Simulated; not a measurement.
# 10 H2CO in a periodic box: molecular dynamics, part 3 of 3

Purpose: to see how the packed molecules move, order and perhaps react. The start is relaxed first. Runs: 180 steps of 0.5 fs under a Langevin thermostat at 500 K; 260 steps of 0.5 fs under a Langevin thermostat at 500 K. The molecules were packed at random to 0.817 g/cm³.

DFT r2SCAN, plane waves, PAW, scalar-relativistic, no spin polarisation.

## (8) Run 2

260 steps of 0.5 fs under a Langevin thermostat at 500 K, starting from the last frame of an earlier run, with new velocities.

input.yaml reads:

```yaml
accuracy: low
crystal:
  lattice:
    - [8.480926, 0.0, 0.0]
    - [0.0, 8.480926, 0.0]
    - [0.0, 0.0, 8.480926]
  atoms:
    - { symbol: O, position: [0.5064942, 0.42355843, 0.85653226] }
    - { symbol: C, position: [0.50246197, 0.55062086, 0.92935916] }
    - { symbol: H, position: [0.44396703, 0.65198757, 0.87286021] }
    - { symbol: H, position: [0.53065502, 0.56684053, 1.05107864] }
    - { symbol: O, position: [0.79532855, 0.11327994, 0.57313955] }
    - { symbol: C, position: [0.8992221, 0.14780648, 0.48531798] }
    - { symbol: H, position: [0.90227402, 0.11084738, 0.36470722] }
    - { symbol: H, position: [1.00670136, 0.2033931, 0.53837651] }
    - { symbol: O, position: [0.61653356, 0.71148731, 0.63741704] }
    - { symbol: C, position: [0.61514154, 0.75293665, 0.49932099] }
    - { symbol: H, position: [0.58129367, 0.87715674, 0.46146732] }
    - { symbol: H, position: [0.66999719, 0.67386703, 0.41498959] }
    - { symbol: O, position: [0.71175976, 0.77032151, 0.06494855] }
    - { symbol: C, position: [0.72659347, 0.88114401, -0.021701] }
    - { symbol: H, position: [0.62811172, 0.90355276, -0.10059985] }
    - { symbol: H, position: [0.84398416, 0.9444581, -0.03919193] }
    - { symbol: O, position: [0.23392194, 0.35765403, 0.27165084] }
    - { symbol: C, position: [0.23675072, 0.31765588, 0.13756197] }
    - { symbol: H, position: [0.14255143, 0.33029851, 0.05199948] }
    - { symbol: H, position: [0.34833616, 0.25821405, 0.08508952] }
    - { symbol: O, position: [0.24761139, 0.1339181, 0.82084415] }
    - { symbol: C, position: [0.3069663, 0.11663585, 0.69706204] }
    - { symbol: H, position: [0.35080885, 0.0055948, 0.6536211] }
    - { symbol: H, position: [0.31240397, 0.22115785, 0.61100699] }
    - { symbol: O, position: [0.14850979, 0.87524054, 0.38172296] }
    - { symbol: C, position: [0.09132676, 0.85126499, 0.25058454] }
    - { symbol: H, position: [-0.02814804, 0.88108561, 0.21765596] }
    - { symbol: H, position: [0.14592186, 0.78898074, 0.15061943] }
    - { symbol: O, position: [0.77139269, 0.20077198, 1.10553903] }
    - { symbol: C, position: [0.76164481, 0.28485223, 0.98424387] }
    - { symbol: H, position: [0.78966172, 0.41225684, 0.99656327] }
    - { symbol: H, position: [0.71387678, 0.24772561, 0.87575194] }
    - { symbol: O, position: [0.12684677, 0.65131594, 0.91490325] }
    - { symbol: C, position: [0.1442835, 0.53356963, 0.82895564] }
    - { symbol: H, position: [0.22013139, 0.54267651, 0.72204196] }
    - { symbol: H, position: [0.06275615, 0.4302386, 0.8532352] }
    - { symbol: O, position: [0.56430997, 0.43182936, 0.35056682] }
    - { symbol: C, position: [0.55959889, 0.36188897, 0.47454518] }
    - { symbol: H, position: [0.5391237, 0.41928673, 0.58856241] }
    - { symbol: H, position: [0.58074842, 0.2416848, 0.50206156] }
basis:
  ecutwfc: 500.0
kpoints:
  mp_grid: { grid: [1, 1, 1] }
hamiltonian:
  xc: r2scan
scf:
  occupations: { method: fermi_dirac, width: 0.02 }
  lower_state_search: "off"
md:
  timestep: 0.5
  n_steps: 260
  ensemble: nvt_langevin
  temperature: 500.0
  initial_velocities: maxwell_boltzmann
  seed: 807632
  friction: 0.02
```

Launch:

```console
$ dft run input.yaml --threads 2 --pin off --max-ram 5120MiB --backend cpu --events-out ev --progress --plain --runs-dir out
```

Output (excerpt; [...] marks lines left out):

```text
Warning: md: disabling space-group detection — thermal motion breaks the input geometry's symmetry, so no spatial operation reduces the k-mesh or symmetrises the density; time reversal is kept, so that k and −k are solved as one point where they differ and the mesh holds both, and exact [...]
settings of this run that can trade accuracy for cost: accuracy: low. Do not mix this run's numbers with those of runs without the same settings; the input reference describes each key
Warning: RAYON_NUM_THREADS=2 ignored (pool sized by the plan → 2); use --threads N
[...]
Pseudopotentials: kind: paw
[...]
Bands: 100, of which v1, the nominal top of the filled ones, is band 60 counted from 1 (59 counted from 0)
Symmetry: 1 space group operations
k-points: 1
[...]
SCF iter   1: F=-8506.579198 eV  HF=-8507.270087 eV  |F-HF|=6.91e-1  |Δ(HF+E_count)|=         —  Δρ=9.68e-3  dr2=5.07e-1  dr2_τ=3.22e0  ethr=1.77e-3  ⟨swp⟩=6.0  Hψ=461  notcnv=0  defer=9
[...]
md step     0: t =     0.00 fs  T =   487.5 K  F+E_penalty+E_count = -8506.81082903 eV  E_kin = 2.520570 eV  (11 SCF iters)
[...]
md step     1: t =     0.50 fs  T =   482.2 K  F+E_penalty+E_count = -8506.76362849 eV  E_kin = 2.493264 eV  (10 SCF iters)
[...]
```

## (9) More of the same log: dynamics from the last frame of the run before

The log, continued (excerpt; [...] marks lines left out):

```text
[...]
md step     2: t =     1.00 fs  T =   486.7 K  F+E_penalty+E_count = -8506.67874441 eV  E_kin = 2.516457 eV  (10 SCF iters)
[...]
md step    18: t =     9.00 fs  T =   463.5 K  F+E_penalty+E_count = -8506.69810012 eV  E_kin = 2.396676 eV  (7 SCF iters)
[...]
md step    34: t =    17.00 fs  T =   484.0 K  F+E_penalty+E_count = -8506.93089708 eV  E_kin = 2.502577 eV  (7 SCF iters)
[...]
  atom   6  C     -0.03543227     0.16713859     1.18671177
  atom   7  H     -0.28479090    -0.13245762    -0.08707088
  atom   8  H      0.14194077    -0.08366931    -0.46490664
[...]
--- Band table (eV) ---
[...]
--- MD trajectory: 260 steps, t = 0.0 → 130.0 fs ---
  final state: T = 526.8 K   F+E_penalty+E_count = -8506.96645530 eV   E_kin = 2.723828 eV
settings of this run that can trade accuracy for cost: accuracy: low. Do not mix this run's numbers with those of runs without the same settings; the input reference describes each key
```

Wall time 26 min (2 threads of Intel Xeon 6975P-C (Granite Rapids), shared host); peak memory 1.1 GiB.

## (10) Frames and traces

One step in 11; energies are changes from step 0; msd is the mean square displacement from the start, the centre of mass held:

| time (fs) | T (K) | potential energy change (meV/atom) | msd H (Å²) | msd C (Å²) | msd O (Å²) |
| --- | --- | --- | --- | --- | --- |
| 0.0 | 488 | 0.0 | 0.000 | 0.000 | 0.000 |
| 5.5 | 477 | 0.0 | 0.022 | 0.002 | 0.002 |
| 11.0 | 460 | -0.8 | 0.072 | 0.007 | 0.006 |
| 16.5 | 504 | -3.4 | 0.116 | 0.013 | 0.011 |
| 22.0 | 466 | 2.5 | 0.140 | 0.022 | 0.021 |
| 27.5 | 521 | 1.1 | 0.183 | 0.034 | 0.032 |
| 33.0 | 561 | 0.1 | 0.270 | 0.050 | 0.041 |
| 38.5 | 504 | 6.3 | 0.393 | 0.064 | 0.051 |
| 44.0 | 464 | 10.6 | 0.502 | 0.074 | 0.062 |
| 49.5 | 449 | 8.9 | 0.594 | 0.088 | 0.070 |
| 55.0 | 403 | 6.8 | 0.639 | 0.108 | 0.078 |
| 60.5 | 421 | 10.2 | 0.671 | 0.128 | 0.093 |
| 66.0 | 458 | 5.5 | 0.791 | 0.144 | 0.103 |
| 71.5 | 443 | 5.7 | 0.926 | 0.157 | 0.110 |
| 77.0 | 455 | -6.6 | 1.018 | 0.169 | 0.120 |
| 82.5 | 414 | 0.5 | 1.079 | 0.192 | 0.136 |
| 88.0 | 514 | -2.5 | 1.096 | 0.223 | 0.151 |
| 93.5 | 549 | -8.3 | 1.170 | 0.254 | 0.164 |
| 99.0 | 409 | 1.5 | 1.261 | 0.277 | 0.186 |
| 104.5 | 471 | -6.1 | 1.331 | 0.293 | 0.211 |
| 110.0 | 402 | 7.2 | 1.351 | 0.326 | 0.231 |
| 115.5 | 389 | 4.6 | 1.389 | 0.350 | 0.250 |
| 121.0 | 466 | 5.0 | 1.416 | 0.365 | 0.275 |
| 126.5 | 387 | 12.6 | 1.437 | 0.383 | 0.299 |
| 130.0 | 527 | -3.9 | 1.458 | 0.400 | 0.310 |

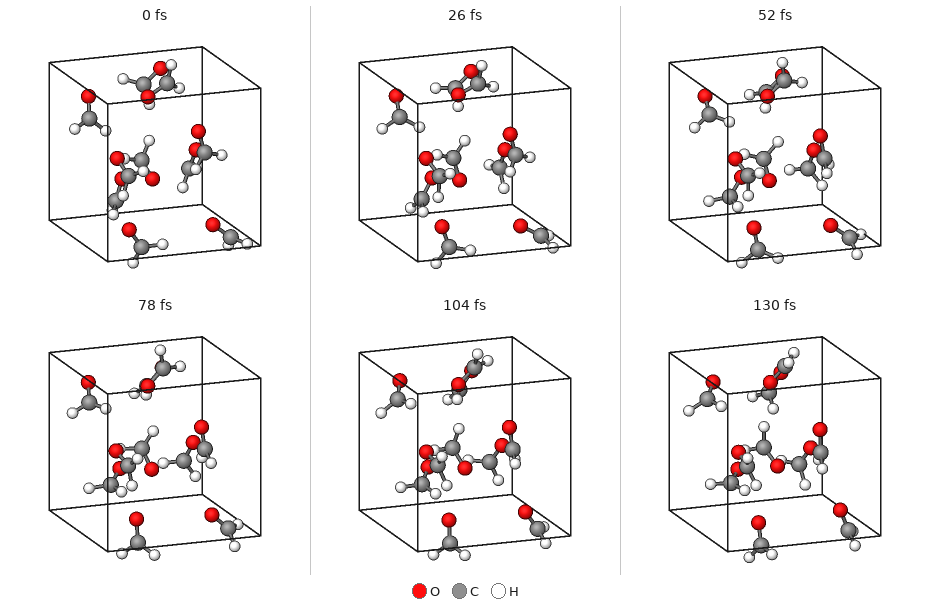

Six frames of the run, seen slightly off an axis. Each atom of the cell is drawn once. Atoms are followed across the cell's faces. Sticks are the contacts of the first frame, kept unless stretched by 40 %.

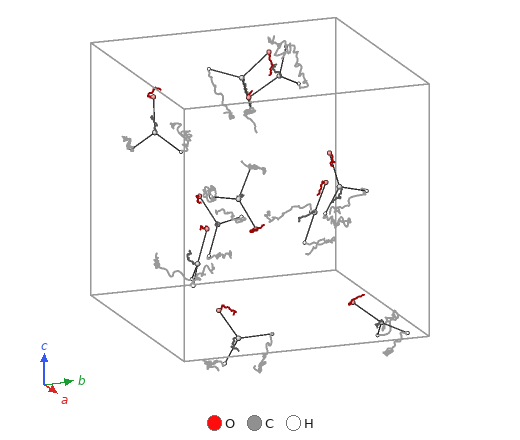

The track of every atom over the whole run, drawn from its starting place (pale balls).

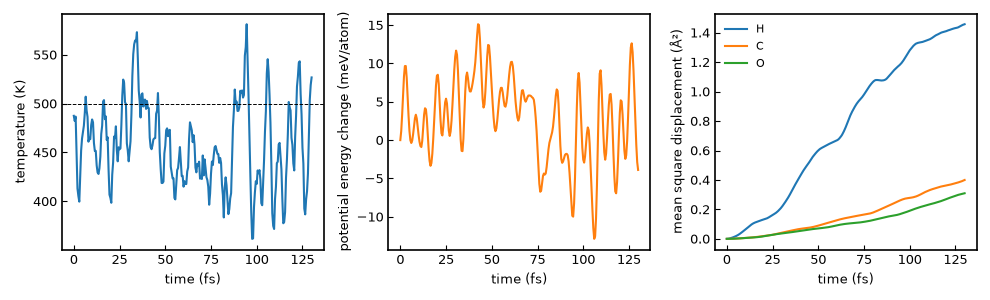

Traces against time; each panel has its own scale. The dashed line is the set temperature.

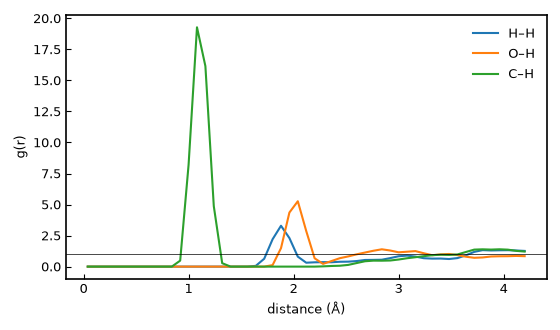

Pair distribution functions over the second half of the run, in bins of 0.08 Å, lightly smoothed, out to 4.2 Å.

First peaks of g(r) (not always the tallest), and, where a minimum follows, the mean number of second-named atoms round a first-named one up to the next minimum:

| pair | peak (Å) | height | minimum (Å) | neighbours |
| --- | --- | --- | --- | --- |
| H–H | 1.88 | 3.3 | 2.12 | 1.1 |
| O–H | 2.04 | 5.3 | 2.28 | 2.0 |
| C–H | 1.08 | 19.3 | 1.40 | 2.0 |

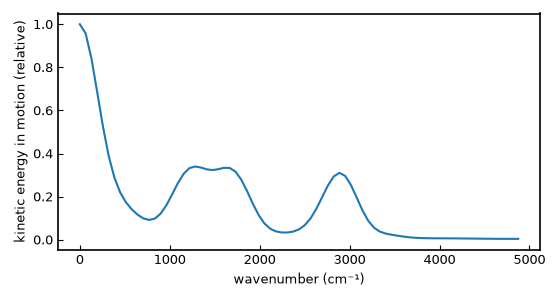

Power spectrum of the mass-weighted velocities; a run of 130 fs resolves no finer than about 510 cm⁻¹.

## (11) Positions and forces

Positions (Å) and forces (eV/Å):

```xyz
40
Lattice="8.481 0.000 0.000 0.000 8.481 0.000 0.000 0.000 8.481" Properties=species:S:1:pos:R:3:forces:R:3 pbc="T T T" time_fs=65.0 T=461 dE=0.1175
O     4.236    3.604    7.284    0.213   -1.434   -0.267
C     4.222    4.471    8.112   -0.863    1.758   -2.940
H     3.954    5.478    7.711    0.086    0.045    0.798
H     4.439    4.326    9.111    0.594   -0.311    2.497
O     6.801    0.860    4.850    3.095    1.035   -1.845
C     7.832    1.173    4.191   -3.276   -1.193    1.604
H     7.764    1.236    3.083    0.232    0.132    0.419
H     8.788    1.350    4.714   -0.132    0.051   -0.217
O     5.355    6.132    5.128    0.813   -0.282    1.092
C     5.491    6.305    3.961    0.077    0.170   -3.139
H     4.598    6.589    3.348    0.271    0.045    0.075
H     6.438    6.178    3.232   -1.149    0.071    1.973
O     6.224    6.396    0.577    0.099   -1.614    1.041
C     6.310    7.303   -0.178    0.422    1.581   -1.039
H     5.542    8.103   -0.143    0.053    0.082   -0.327
H     7.171    7.429   -0.898   -0.530   -0.101    0.325
O     1.778    3.075    2.267    0.600    0.049    0.483
C     2.357    2.230    1.640   -0.894   -0.517   -2.075
H     1.774    1.348    1.223    0.488    0.225    0.682
H     3.372    2.319    1.157   -0.245    0.155    0.935
O     1.681    1.160    6.976    2.772    0.283   -2.386
C     2.634    1.054    6.144   -4.865   -1.602    4.032
H     2.792    0.075    5.760    0.485   -0.959   -0.819
H     3.245    1.840    5.903    1.468    2.209   -0.541
O     1.325    7.260    3.213   -0.451   -0.138   -1.127
C     0.880    6.997    2.110    1.186    1.801    0.349
H     0.310    6.132    1.893   -0.807   -1.423   -0.037
H     1.032    7.663    1.199    0.047   -0.270    0.759
O     6.508    2.081    9.393   -0.169   -0.773    3.304
C     6.627    2.149    8.237    0.336    1.567   -3.329
H     7.193    2.972    7.743    0.290    0.017    0.142
H     6.123    1.536    7.499   -0.329   -0.863   -0.273
O     0.965    5.662    7.221   -0.828    2.643    2.543
C     1.048    4.767    6.482    0.332   -2.157   -2.640
H     2.056    4.456    6.173    0.114   -0.655   -0.320
H     0.165    4.264    5.983    0.379    0.180    0.412
O     5.040    3.457    2.962   -0.522   -0.470    1.861
C     4.733    3.135    4.101   -0.074    0.571   -0.415
H     4.745    3.832    4.984    0.263   -0.118   -0.703
H     4.348    2.128    4.418    0.420    0.210   -0.887
40
Lattice="8.481 0.000 0.000 0.000 8.481 0.000 0.000 0.000 8.481" Properties=species:S:1:pos:R:3:forces:R:3 pbc="T T T" time_fs=130.0 T=527 dE=-0.1556
O     3.849    3.899    7.359    0.337   -0.186   -0.193
C     4.253    4.562    8.282   -2.302    0.459   -0.163
H     3.527    5.328    8.729    1.021   -0.437   -0.183
H     5.211    4.392    8.724    0.943    0.116    0.547
O     6.658    1.066    4.619    0.068    0.084   -0.630
C     7.774    1.113    4.152   -0.035    0.167    1.187
H     8.041    1.511    3.158   -0.285   -0.133   -0.087
H     8.607    0.823    4.831    0.142   -0.084   -0.465
O     5.900    5.873    5.160    0.037    0.297   -2.067
C     5.907    5.902    3.925   -0.519   -0.273    1.671
H     5.021    6.126    3.289    0.064    0.258    0.539
H     6.772    5.666    3.306    0.598    0.110    0.156
O     6.356    6.821    0.852   -0.656    0.129   -1.135
C     6.329    7.282   -0.282    4.216   -0.972    2.124
H     5.502    7.835   -0.606   -1.551    0.752   -1.144
H     7.364    7.253   -0.836   -2.004    0.103    0.023
O     1.753    2.897    2.234    1.116   -0.439   -0.966
C     2.644    2.178    1.799   -0.117    1.115    1.753
H     2.482    1.106    1.802   -0.064   -0.708   -0.589
H     3.721    2.522    1.652   -1.044   -0.019   -0.341
O     1.739    1.530    7.063   -0.950    0.370    0.661
C     2.509    0.916    6.408    2.593   -0.592   -1.543
H     2.284   -0.020    5.807   -0.214    0.550    0.564
H     3.628    1.265    6.275   -1.410   -0.390    0.347
O     1.401    7.064    2.879    0.595    0.768    1.538
C     0.884    6.626    1.908   -0.609   -1.094   -1.872
H    -0.028    5.979    1.924    0.293    0.271    0.100
H     1.313    6.794    0.885   -0.215    0.037    0.248
O     6.518    2.229    9.156   -1.147    0.255    2.601
C     6.832    2.256    8.025    1.217   -1.292   -2.248
H     7.922    2.438    7.797   -0.705    0.235   -0.608
H     6.115    1.873    7.224    0.661    0.743    0.186
O     1.010    5.567    6.974    0.230   -0.241   -0.509
C     1.100    4.868    5.993    0.196   -0.021   -0.149
H     2.048    4.741    5.385   -0.507    0.258    0.586
H     0.228    4.295    5.608    0.077    0.101    0.114
O     5.252    3.767    3.238   -0.463    0.120    0.929
C     4.632    3.238    4.131   -0.234   -2.075    0.247
H     4.756    3.201    5.276    0.488    1.183   -1.304
H     3.854    2.472    3.851    0.142    0.472    0.074
```

On run 2: Against a set 500 K the second half averages 450 K with a spread of 47 K (in equilibrium 40 atoms would scatter by about 65 K, over a far longer run). Over the second half H atoms stand 1.1 Å (root mean square) from where they began, and the farthest move is 2.5 Å.

## (12) What came out

This closing draws on all 3 parts.

```
                                    quantity                                    value
                     relaxation of the start                  8 moves, 1.579 eV lower
                               run 1: length                      180 steps of 0.5 fs
     run 1: temperature, first and last step                            488 and 402 K
             run 1: temperature, second half            mean 429 K, from 351 to 536 K
        run 1: potential energy, second half  +32 meV/atom from this run's first step
run 1: mean square displacement, second half             H 0.793, C 0.190, O 0.129 Å²
                               run 2: length                      260 steps of 0.5 fs
     run 2: temperature, first and last step                            488 and 527 K
             run 2: temperature, second half            mean 450 K, from 362 to 581 K
        run 2: potential energy, second half   +1 meV/atom from this run's first step
run 2: mean square displacement, second half               H 1.2, C 0.266, O 0.190 Å²
```

Mean temperatures of the second halves: 429 K, 450 K. In the last run: over the second half H atoms stand 1.1 Å (root mean square) from where they began, and the farthest move is 2.5 Å. Averages from a run of 130 fs with 40 atoms are rough. The nuclei move classically, without zero-point motion, which matters most for hydrogen. The settings are cheap ones for dynamics (low accuracy level or one k-point).
